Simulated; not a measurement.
# Si2H8O: molecular dynamics (part 1 of 3)

System: Si2H8O.
Method: RKS PBE/def2-SVP.

It belongs to a series of runs on one base structure; here: dynamics from the highest image of the converged band.

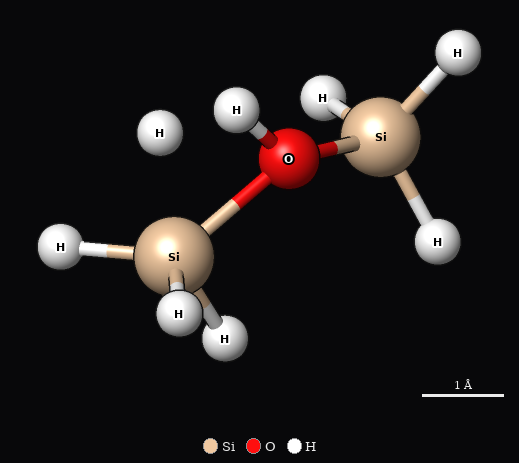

**Figure 1.** The starting structure (ball-and-stick view, seen at a tilt).

The input:
```yaml
crystal:
  periodic: [false, false, false]
  atoms:
    - { symbol: Si, position_ang: [0.110161, -0.131127, -0.054559] }
    - { symbol: O, position_ang: [-0.171202, -0.587242, 1.809116] }
    - { symbol: Si, position_ang: [-1.342254, -0.431424, 3.062588] }
    - { symbol: H, position_ang: [-2.51741, -1.323836, 2.786866] }
    - { symbol: H, position_ang: [-0.670162, -0.842265, 4.338163] }
    - { symbol: H, position_ang: [-1.771165, 1.001881, 3.120675] }
    - { symbol: H, position_ang: [1.324792, 0.663376, -0.457108] }
    - { symbol: H, position_ang: [-0.956728, 0.943016, 0.137179] }
    - { symbol: H, position_ang: [-0.459762, -0.956808, -1.180948] }
    - { symbol: H, position_ang: [1.110192, -1.466149, 0.412329] }
    - { symbol: H, position_ang: [0.580438, -1.338122, 1.439498] }
basis:
  gaussian: { orbitals: def2-SVP }
hamiltonian:
  xc: pbe
md:
  timestep: 0.5
  n_steps: 200
  ensemble: nve
  temperature: 300.0
  initial_velocities: maxwell_boltzmann
  seed: 6097
```

Machine: 2 threads of Arm Neoverse V2, 24 GiB of memory available, shared host.

Launch command:
```bash
dft run input.yaml --threads 2 --pin off --max-ram 3072MiB --backend cpu --events-out ev --progress --plain --runs-dir out
```

What the program printed:
```
Engine: dft, aarch64-unknown-linux-gnu
Functional definition: PBE
  parameter kappa = 0.804
  parameter beta = 0.06672455060314922
  exchange = pbe_x(kappa = kappa, mu = beta*pi^2/3)
  correlation = pbe_c(beta = beta)
999 factors; their error is unknown
mean field evaluation 1: about -17909.7912 eV, gradient 4.6e1 eV
mean field evaluation 2: about -17892.6084 eV, gradient 1.1e2 eV
mean field evaluation 4: about -17913.8323 eV, gradient 3.1e0 eV
mean field evaluation 8: about -17913.8707 eV, gradient 3.0e-2 eV
mean field evaluation 16: about -17913.7990 eV, gradient 1.8e-5 eV
mean field -17913.79896914 eV, -658.3199697069 hartree, gradient 1.8e-5 eV, S^2 0.000000; 0 other end points of the search recorded, 0 dependent functions left out
the calculation of the forces begins
reference -17913.79900839 eV, -658.3199711492 hartree; 22, 22 occupied and 68, 68 virtual orbitals, 999 factors
md step     0: t =     0.00 fs  T =   300.0 K  F+E_penalty+E_count = -17913.79896914 eV  E_kin = 0.349002 eV  conserved = -17913.44996714 eV  (25 SCF iters)
these checks for a lower state are left out or cut short: starts, cluster_reference, orbital_swaps, neighbouring_geometries, increment
999 factors; their error is unknown
mean field -17913.79594634 eV, -658.3198586209 hartree, gradient 1.1e-5 eV, S^2 0.000000; 0 other end points of the search recorded, 0 dependent functions left out
the calculation of the forces begins
reference -17913.79598559 eV, -658.3198600633 hartree; 22, 22 occupied and 68, 68 virtual orbitals, 999 factors
md step     1: t =     0.50 fs  T =   297.4 K  F+E_penalty+E_count = -17913.79594634 eV  E_kin = 0.346002 eV  conserved = -17913.44994443 eV  (28 SCF iters)
[... from here on the SCF iterations and repeated set-up lines of each step are left out, up to the last step ...]
md step     2: t =     1.00 fs  T =   290.1 K  F+E_penalty+E_count = -17913.78734335 eV  E_kin = 0.337457 eV  conserved = -17913.44988606 eV  (28 SCF iters)
md step     3: t =     1.50 fs  T =   278.7 K  F+E_penalty+E_count = -17913.77406770 eV  E_kin = 0.324266 eV  conserved = -17913.44980218 eV  (28 SCF iters)
md step     4: t =     2.00 fs  T =   264.5 K  F+E_penalty+E_count = -17913.75744305 eV  E_kin = 0.307740 eV  conserved = -17913.44970342 eV  (28 SCF iters)
md step     5: t =     2.50 fs  T =   248.8 K  F+E_penalty+E_count = -17913.73903701 eV  E_kin = 0.289436 eV  conserved = -17913.44960120 eV  (28 SCF iters)
md step     6: t =     3.00 fs  T =   232.9 K  F+E_penalty+E_count = -17913.72047499 eV  E_kin = 0.270968 eV  conserved = -17913.44950662 eV  (28 SCF iters)
md step     7: t =     3.50 fs  T =   218.2 K  F+E_penalty+E_count = -17913.70326635 eV  E_kin = 0.253838 eV  conserved = -17913.44942795 eV  (28 SCF iters)
md step     8: t =     4.00 fs  T =   205.7 K  F+E_penalty+E_count = -17913.68866923 eV  E_kin = 0.239299 eV  conserved = -17913.44937039 eV  (28 SCF iters)
md step     9: t =     4.50 fs  T =   196.2 K  F+E_penalty+E_count = -17913.67760780 eV  E_kin = 0.228272 eV  conserved = -17913.44933531 eV  (28 SCF iters)
md step    10: t =     5.00 fs  T =   190.3 K  F+E_penalty+E_count = -17913.67065044 eV  E_kin = 0.221330 eV  conserved = -17913.44932021 eV  (28 SCF iters)
md step    11: t =     5.50 fs  T =   188.0 K  F+E_penalty+E_count = -17913.66804637 eV  E_kin = 0.218726 eV  conserved = -17913.44931995 eV  (28 SCF iters)
md step    12: t =     6.00 fs  T =   189.5 K  F+E_penalty+E_count = -17913.66980781 eV  E_kin = 0.220480 eV  conserved = -17913.44932798 eV  (27 SCF iters)
md step    13: t =     6.50 fs  T =   194.7 K  F+E_penalty+E_count = -17913.67581933 eV  E_kin = 0.226482 eV  conserved = -17913.44933707 eV  (28 SCF iters)
md step    14: t =     7.00 fs  T =   203.4 K  F+E_penalty+E_count = -17913.68595652 eV  E_kin = 0.236615 eV  conserved = -17913.44934192 eV  (28 SCF iters)
md step    15: t =     7.50 fs  T =   215.6 K  F+E_penalty+E_count = -17913.70018603 eV  E_kin = 0.250848 eV  conserved = -17913.44933815 eV  (28 SCF iters)
md step    16: t =     8.00 fs  T =   231.5 K  F+E_penalty+E_count = -17913.71863325 eV  E_kin = 0.269303 eV  conserved = -17913.44932993 eV  (28 SCF iters)
md step    17: t =     8.50 fs  T =   251.2 K  F+E_penalty+E_count = -17913.74156310 eV  E_kin = 0.292236 eV  conserved = -17913.44932665 eV  (26 SCF iters)
md step    18: t =     9.00 fs  T =   275.0 K  F+E_penalty+E_count = -17913.76925428 eV  E_kin = 0.319903 eV  conserved = -17913.44935092 eV  (28 SCF iters)
md step    19: t =     9.50 fs  T =   302.8 K  F+E_penalty+E_count = -17913.80170823 eV  E_kin = 0.352272 eV  conserved = -17913.44943586 eV  (27 SCF iters)
md step    20: t =    10.00 fs  T =   334.0 K  F+E_penalty+E_count = -17913.83821950 eV  E_kin = 0.388603 eV  conserved = -17913.44961649 eV  (27 SCF iters)
md step    21: t =    10.50 fs  T =   367.1 K  F+E_penalty+E_count = -17913.87697276 eV  E_kin = 0.427077 eV  conserved = -17913.44989567 eV  (27 SCF iters)
md step    22: t =    11.00 fs  T =   399.7 K  F+E_penalty+E_count = -17913.91515231 eV  E_kin = 0.464965 eV  conserved = -17913.45018751 eV  (27 SCF iters)
md step    23: t =    11.50 fs  T =   429.9 K  F+E_penalty+E_count = -17913.95034913 eV  E_kin = 0.500075 eV  conserved = -17913.45027377 eV  (27 SCF iters)
md step    24: t =    12.00 fs  T =   458.8 K  F+E_penalty+E_count = -17913.98369138 eV  E_kin = 0.533793 eV  conserved = -17913.44989815 eV  (27 SCF iters)
md step    25: t =    12.50 fs  T =   493.4 K  F+E_penalty+E_count = -17914.02304240 eV  E_kin = 0.573947 eV  conserved = -17913.44909537 eV  (27 SCF iters)
md step    26: t =    13.00 fs  T =   544.2 K  F+E_penalty+E_count = -17914.08158336 eV  E_kin = 0.633106 eV  conserved = -17913.44847727 eV  (28 SCF iters)
md step    27: t =    13.50 fs  T =   618.7 K  F+E_penalty+E_count = -17914.16853778 eV  E_kin = 0.719740 eV  conserved = -17913.44879782 eV  (28 SCF iters)
md step    28: t =    14.00 fs  T =   712.4 K  F+E_penalty+E_count = -17914.27872327 eV  E_kin = 0.828708 eV  conserved = -17913.45001557 eV  (28 SCF iters)
md step    29: t =    14.50 fs  T =   809.9 K  F+E_penalty+E_count = -17914.39344628 eV  E_kin = 0.942186 eV  conserved = -17913.45126009 eV  (27 SCF iters)
md step    30: t =    15.00 fs  T =   895.0 K  F+E_penalty+E_count = -17914.49301681 eV  E_kin = 1.041218 eV  conserved = -17913.45179904 eV  (28 SCF iters)
md step    31: t =    15.50 fs  T =   959.6 K  F+E_penalty+E_count = -17914.56787159 eV  E_kin = 1.116307 eV  conserved = -17913.45156422 eV  (28 SCF iters)
md step    32: t =    16.00 fs  T =  1005.3 K  F+E_penalty+E_count = -17914.62035280 eV  E_kin = 1.169464 eV  conserved = -17913.45088837 eV  (28 SCF iters)
md step    33: t =    16.50 fs  T =  1040.1 K  F+E_penalty+E_count = -17914.66012146 eV  E_kin = 1.209994 eV  conserved = -17913.45012752 eV  (27 SCF iters)
md step    34: t =    17.00 fs  T =  1073.8 K  F+E_penalty+E_count = -17914.69867271 eV  E_kin = 1.249153 eV  conserved = -17913.44951984 eV  (28 SCF iters)
md step    35: t =    17.50 fs  T =  1114.2 K  F+E_penalty+E_count = -17914.74539177 eV  E_kin = 1.296186 eV  conserved = -17913.44920617 eV  (28 SCF iters)
md step    36: t =    18.00 fs  T =  1165.5 K  F+E_penalty+E_count = -17914.80510795 eV  E_kin = 1.355824 eV  conserved = -17913.44928413 eV  (25 SCF iters)
md step    37: t =    18.50 fs  T =  1226.4 K  F+E_penalty+E_count = -17914.87652403 eV  E_kin = 1.426714 eV  conserved = -17913.44980993 eV  (26 SCF iters)
md step    38: t =    19.00 fs  T =  1290.1 K  F+E_penalty+E_count = -17914.95154422 eV  E_kin = 1.500821 eV  conserved = -17913.45072278 eV  (27 SCF iters)
md step    39: t =    19.50 fs  T =  1345.3 K  F+E_penalty+E_count = -17915.01668262 eV  E_kin = 1.564993 eV  conserved = -17913.45168935 eV  (27 SCF iters)
md step    40: t =    20.00 fs  T =  1381.1 K  F+E_penalty+E_count = -17915.05872437 eV  E_kin = 1.606715 eV  conserved = -17913.45200903 eV  (26 SCF iters)
md step    41: t =    20.50 fs  T =  1396.3 K  F+E_penalty+E_count = -17915.07534234 eV  E_kin = 1.624348 eV  conserved = -17913.45099435 eV  (27 SCF iters)
md step    42: t =    21.00 fs  T =  1405.4 K  F+E_penalty+E_count = -17915.08403169 eV  E_kin = 1.634974 eV  conserved = -17913.44905789 eV  (26 SCF iters)
md step    43: t =    21.50 fs  T =  1432.2 K  F+E_penalty+E_count = -17915.11419356 eV  E_kin = 1.666096 eV  conserved = -17913.44809772 eV  (27 SCF iters)
md step    44: t =    22.00 fs  T =  1487.5 K  F+E_penalty+E_count = -17915.17972039 eV  E_kin = 1.730410 eV  conserved = -17913.44931027 eV  (29 SCF iters)
md step    45: t =    22.50 fs  T =  1557.0 K  F+E_penalty+E_count = -17915.26270631 eV  E_kin = 1.811339 eV  conserved = -17913.45136724 eV  (27 SCF iters)
md step    46: t =    23.00 fs  T =  1615.4 K  F+E_penalty+E_count = -17915.33170733 eV  E_kin = 1.879314 eV  conserved = -17913.45239312 eV  (26 SCF iters)
md step    47: t =    23.50 fs  T =  1647.9 K  F+E_penalty+E_count = -17915.36908324 eV  E_kin = 1.917049 eV  conserved = -17913.45203448 eV  (26 SCF iters)
md step    48: t =    24.00 fs  T =  1656.5 K  F+E_penalty+E_count = -17915.37806995 eV  E_kin = 1.927079 eV  conserved = -17913.45099135 eV  (27 SCF iters)
md step    49: t =    24.50 fs  T =  1653.5 K  F+E_penalty+E_count = -17915.37351586 eV  E_kin = 1.923560 eV  conserved = -17913.44995566 eV  (27 SCF iters)
md step    50: t =    25.00 fs  T =  1652.1 K  F+E_penalty+E_count = -17915.37119291 eV  E_kin = 1.921910 eV  conserved = -17913.44928260 eV  (27 SCF iters)
md step    51: t =    25.50 fs  T =  1661.3 K  F+E_penalty+E_count = -17915.38169437 eV  E_kin = 1.932605 eV  conserved = -17913.44908941 eV  (27 SCF iters)
md step    52: t =    26.00 fs  T =  1683.7 K  F+E_penalty+E_count = -17915.40808617 eV  E_kin = 1.958682 eV  conserved = -17913.44940403 eV  (27 SCF iters)
md step    53: t =    26.50 fs  T =  1715.0 K  F+E_penalty+E_count = -17915.44535390 eV  E_kin = 1.995156 eV  conserved = -17913.45019742 eV  (27 SCF iters)
md step    54: t =    27.00 fs  T =  1744.9 K  F+E_penalty+E_count = -17915.48115078 eV  E_kin = 2.029859 eV  conserved = -17913.45129221 eV  (27 SCF iters)
md step    55: t =    27.50 fs  T =  1759.6 K  F+E_penalty+E_count = -17915.49916735 eV  E_kin = 2.046971 eV  conserved = -17913.45219657 eV  (26 SCF iters)
md step    56: t =    28.00 fs  T =  1749.4 K  F+E_penalty+E_count = -17915.48725222 eV  E_kin = 2.035146 eV  conserved = -17913.45210660 eV  (26 SCF iters)
md step    57: t =    28.50 fs  T =  1718.1 K  F+E_penalty+E_count = -17915.44924568 eV  E_kin = 1.998678 eV  conserved = -17913.45056778 eV  (27 SCF iters)
md step    58: t =    29.00 fs  T =  1685.9 K  F+E_penalty+E_count = -17915.40994505 eV  E_kin = 1.961304 eV  conserved = -17913.44864076 eV  (26 SCF iters)
md step    59: t =    29.50 fs  T =  1675.9 K  F+E_penalty+E_count = -17915.39809156 eV  E_kin = 1.949663 eV  conserved = -17913.44842833 eV  (26 SCF iters)
md step    60: t =    30.00 fs  T =  1690.4 K  F+E_penalty+E_count = -17915.41678372 eV  E_kin = 1.966530 eV  conserved = -17913.45025364 eV  (27 SCF iters)
md step    61: t =    30.50 fs  T =  1708.0 K  F+E_penalty+E_count = -17915.43911567 eV  E_kin = 1.986979 eV  conserved = -17913.45213713 eV  (26 SCF iters)
md step    62: t =    31.00 fs  T =  1704.6 K  F+E_penalty+E_count = -17915.43568227 eV  E_kin = 1.983086 eV  conserved = -17913.45259649 eV  (27 SCF iters)
md step    63: t =    31.50 fs  T =  1672.3 K  F+E_penalty+E_count = -17915.39721318 eV  E_kin = 1.945398 eV  conserved = -17913.45181480 eV  (27 SCF iters)
md step    64: t =    32.00 fs  T =  1618.8 K  F+E_penalty+E_count = -17915.33383877 eV  E_kin = 1.883223 eV  conserved = -17913.45061588 eV  (26 SCF iters)
md step    65: t =    32.50 fs  T =  1559.1 K  F+E_penalty+E_count = -17915.26337928 eV  E_kin = 1.813786 eV  conserved = -17913.44959348 eV  (26 SCF iters)
md step    66: t =    33.00 fs  T =  1506.7 K  F+E_penalty+E_count = -17915.20175611 eV  E_kin = 1.752748 eV  conserved = -17913.44900794 eV  (26 SCF iters)
md step    67: t =    33.50 fs  T =  1469.4 K  F+E_penalty+E_count = -17915.15830472 eV  E_kin = 1.709368 eV  conserved = -17913.44893679 eV  (26 SCF iters)
md step    68: t =    34.00 fs  T =  1448.2 K  F+E_penalty+E_count = -17915.13417559 eV  E_kin = 1.684786 eV  conserved = -17913.44938933 eV  (26 SCF iters)
md step    69: t =    34.50 fs  T =  1437.2 K  F+E_penalty+E_count = -17915.12221780 eV  E_kin = 1.671922 eV  conserved = -17913.45029626 eV  (26 SCF iters)
md step    70: t =    35.00 fs  T =  1424.5 K  F+E_penalty+E_count = -17915.10851025 eV  E_kin = 1.657134 eV  conserved = -17913.45137642 eV  (26 SCF iters)
md step    71: t =    35.50 fs  T =  1397.2 K  F+E_penalty+E_count = -17915.07738113 eV  E_kin = 1.625390 eV  conserved = -17913.45199144 eV  (25 SCF iters)
md step    72: t =    36.00 fs  T =  1349.7 K  F+E_penalty+E_count = -17915.02150899 eV  E_kin = 1.570170 eV  conserved = -17913.45133932 eV  (26 SCF iters)
md step    73: t =    36.50 fs  T =  1292.5 K  F+E_penalty+E_count = -17914.95309025 eV  E_kin = 1.503674 eV  conserved = -17913.44941644 eV  (26 SCF iters)
md step    74: t =    37.00 fs  T =  1249.8 K  F+E_penalty+E_count = -17914.90188793 eV  E_kin = 1.453999 eV  conserved = -17913.44788918 eV  (27 SCF iters)
md step    75: t =    37.50 fs  T =  1239.4 K  F+E_penalty+E_count = -17914.89033780 eV  E_kin = 1.441811 eV  conserved = -17913.44852706 eV  (24 SCF iters)
md step    76: t =    38.00 fs  T =  1253.7 K  F+E_penalty+E_count = -17914.90911320 eV  E_kin = 1.458498 eV  conserved = -17913.45061496 eV  (27 SCF iters)
md step    77: t =    38.50 fs  T =  1267.8 K  F+E_penalty+E_count = -17914.92689377 eV  E_kin = 1.474852 eV  conserved = -17913.45204136 eV  (27 SCF iters)
md step    78: t =    39.00 fs  T =  1262.2 K  F+E_penalty+E_count = -17914.92038543 eV  E_kin = 1.468407 eV  conserved = -17913.45197869 eV  (27 SCF iters)
md step    79: t =    39.50 fs  T =  1235.4 K  F+E_penalty+E_count = -17914.88818920 eV  E_kin = 1.437203 eV  conserved = -17913.45098621 eV  (26 SCF iters)
md step    80: t =    40.00 fs  T =  1198.5 K  F+E_penalty+E_count = -17914.84407196 eV  E_kin = 1.394226 eV  conserved = -17913.44984568 eV  (26 SCF iters)
md step    81: t =    40.50 fs  T =  1165.8 K  F+E_penalty+E_count = -17914.80527351 eV  E_kin = 1.356265 eV  conserved = -17913.44900852 eV  (26 SCF iters)
md step    82: t =    41.00 fs  T =  1148.7 K  F+E_penalty+E_count = -17914.78494257 eV  E_kin = 1.336303 eV  conserved = -17913.44863938 eV  (26 SCF iters)
md step    83: t =    41.50 fs  T =  1152.0 K  F+E_penalty+E_count = -17914.78896544 eV  E_kin = 1.340184 eV  conserved = -17913.44878137 eV  (26 SCF iters)
md step    84: t =    42.00 fs  T =  1173.9 K  F+E_penalty+E_count = -17914.81505790 eV  E_kin = 1.365633 eV  conserved = -17913.44942441 eV  (26 SCF iters)
md step    85: t =    42.50 fs  T =  1205.7 K  F+E_penalty+E_count = -17914.85310012 eV  E_kin = 1.402651 eV  conserved = -17913.45044925 eV  (26 SCF iters)
md step    86: t =    43.00 fs  T =  1234.5 K  F+E_penalty+E_count = -17914.88755342 eV  E_kin = 1.436087 eV  conserved = -17913.45146680 eV  (26 SCF iters)
md step    87: t =    43.50 fs  T =  1248.4 K  F+E_penalty+E_count = -17914.90410520 eV  E_kin = 1.452371 eV  conserved = -17913.45173383 eV  (26 SCF iters)
md step    88: t =    44.00 fs  T =  1246.7 K  F+E_penalty+E_count = -17914.90098394 eV  E_kin = 1.450394 eV  conserved = -17913.45058984 eV  (26 SCF iters)
md step    89: t =    44.50 fs  T =  1245.3 K  F+E_penalty+E_count = -17914.89737365 eV  E_kin = 1.448762 eV  conserved = -17913.44861137 eV  (26 SCF iters)
```
